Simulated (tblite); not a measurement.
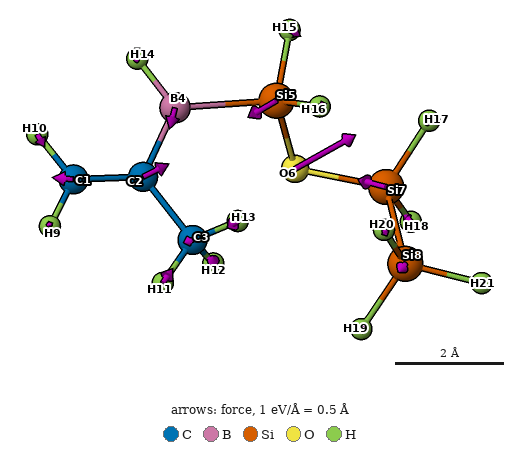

Starting geometry of C$_{3}$H$_{13}$BOSi$_{3}$ with the computed forces as purple arrows. Style: ball-and-stick. Shown at a tilt.

These are results of tblite 0.8.0, GFN2-xTB geometry optimisation, gas phase, not measurements. 

Is this structure relaxed? If not, where do the atoms go?

Answer. It isn't relaxed: the largest force vector, on O6, is 3.02 eV/Å. The final displacements have little in common with the starting forces (cosine between the two patterns 0.22). H18 moves most after the best rigid fit: 1.53 Å. Largest moves by element: H 1.53 Å, O 0.80 Å, Si 0.51 Å, C 0.43 Å, B 0.39 Å. Some distances before and after: Si5–Si7 2.771 → 3.201 Å, O6–Si7 1.726 → 1.619 Å, Si5–O6 1.728 → 1.636 Å, Si7–Si8 2.239 → 2.302 Å. Bond angles that change, for instance: Si5–O6–Si7 106.7° → 159.1°, B4–Si5–H15 109.1° → 117.3°, O6–Si5–H16 112.6° → 105.4°. Among other motions, groups turn about B4–Si5 by about 35°, Si7–Si8 by about 30°, O6–Si7 by about 30°. After 179 geometry steps the energy has fallen by 20.7 kcal/mol.

Cost: the GFN2-xTB geometry optimisation behind this (21 atoms in its input) took 2 s of wall time on one thread of Arm Neoverse V1, with a peak memory of 0.18 GiB. The host was shared with other jobs, which can slow a run.
